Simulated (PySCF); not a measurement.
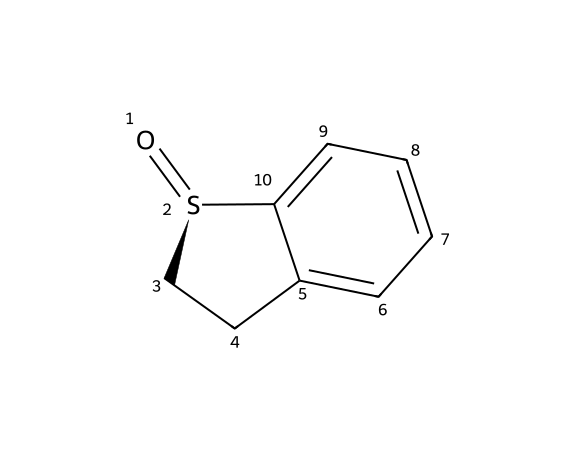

A structural formula, with wedges where it has stereocentres; small numbers name the atoms. The configuration is that of a computed structure (PBE0-D3(BJ)/def2-SVP).

**Assign CIP descriptors.**

S2: R.

**Give a SMILES with the stereochemistry.**

O=[S@@]1CCc2ccccc21

The PBE0-D3(BJ)/def2-SVP geometry optimisation behind this (18 atoms in its input) took 1.7 min on one thread (processor not recorded).
